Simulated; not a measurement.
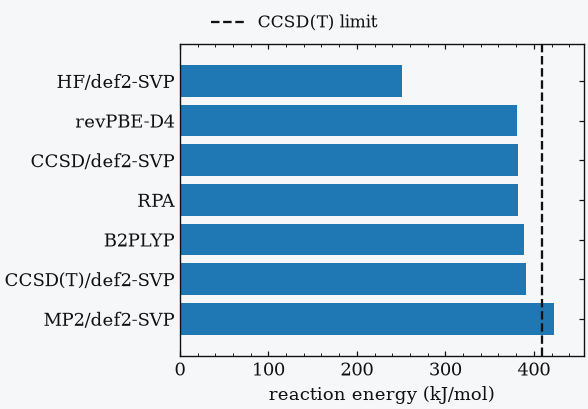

Electronic reaction energy of CH₅ClGeO (C[O][GeH2][Cl]) → CH₃ ([CH3]) [doublet] + GeH₂OCl ([O][GeH2][Cl]) [doublet] (SMILES in brackets) at several levels (functionals in def2-TZVPP unless a basis is named), isolated molecules at PBE0-D4 triple-zeta geometries, minima by their frequencies, no zero-point or thermal terms. The line is frozen-core CCSD(T) at the basis limit (MP2 extrapolated from triple and quadruple zeta, plus CCSD(T) less MP2 in a smaller set). RPA and B2PLYP hold a correlation term that converges slowly with the basis, so part of the distance to the limit is basis error. No dispersion term is added to B2PLYP. The distance of HF/def2-SVP, CCSD/def2-SVP, CCSD(T)/def2-SVP and MP2/def2-SVP to the limit includes basis error. The limit lies 13.1 kJ/mol from CCSD(T)/def2-TZVPP, so the line itself is uncertain by a part of that.

Question: What range do the values span, the line included?

Answer: From 250.9 kJ/mol (HF/def2-SVP) to 422.6 kJ/mol (MP2/def2-SVP).

Question: What do zero-point energy and temperature add?

Answer: Zero-point change −27.4 kJ/mol; at 298.15 K and 1 bar the CCSD(T) limit plus thermal terms gives an enthalpy of reaction of 386.5 and a free energy of 343.6 kJ/mol (harmonic PBE0-D4 modes, ideal gas).

Known limits of this run: no scalar relativity up to krypton; outer-core shells are correlated without core-valence functions, which makes the correlated values less sure; one conformer of each flexible molecule.
